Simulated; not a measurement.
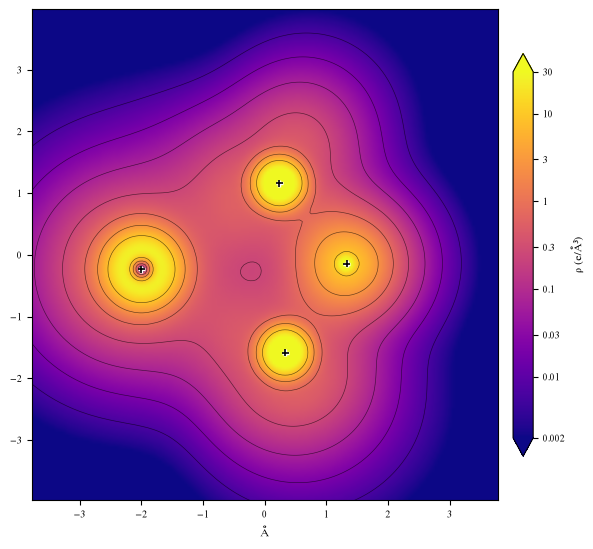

The electron density on a plane through atoms (crosses mark nuclei in the plane).

Level of theory: isolated molecule in a Gaussian basis; Kohn-Sham density functional theory, functional PBE0.

Candidates:
A. H3OSi2Sn (charge −1)
B. C2H3FMg
C. F2S

> Which candidate gave the map?

Candidate A: H3OSi2Sn on the plane of atoms Si2, Sn4 and Si3, which holds O, Si and Sn. Si–O (1.71 Å): ρ at the midpoint is about 1.1 e/Å³. Si–Sn (2.63 Å): ρ at the midpoint is about 0.44 e/Å³.

Cost: 3 timed runs behind this (inputs of 3 to 7 atoms) took 7 to 23 s of wall time each, on 1 to 2 threads of AMD EPYC (Zen 3). The hosts were shared with other jobs. The program was a development build.
